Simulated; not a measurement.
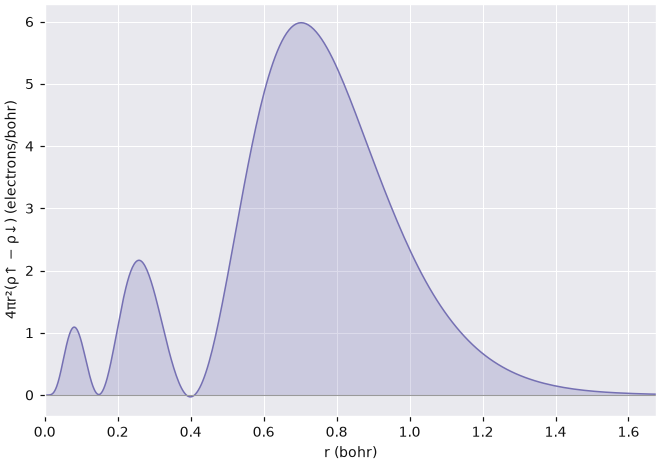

The Am²⁴⁺ ion; electrons: [Xe] 4f14 5d3 (high spin). The calculation used the in-house radial solver at this level: scalar-relativistic Kohn-Sham, LB94 model potential, spin-polarised, spherical densities, finite nucleus.

```
Z 95
configuration [Xe] 4f14 5d3 6s0 6p0
relativity scalar-relativistic
functional lda,pw
spin polarised
nucleus finite rms 5.9048 fm
c 137.035999084
```

The plot shows the radial spin density.

> Read the plot.

The curve integrates to 3 unpaired electrons, held by 5d (+3). Its largest value, 5.98 electrons/bohr, lies near r = 0.70 bohr. Regions of the opposite sign are negligible.

Time and hardware: the run behind this took 0.36 s of wall time on one thread (processor not recorded).
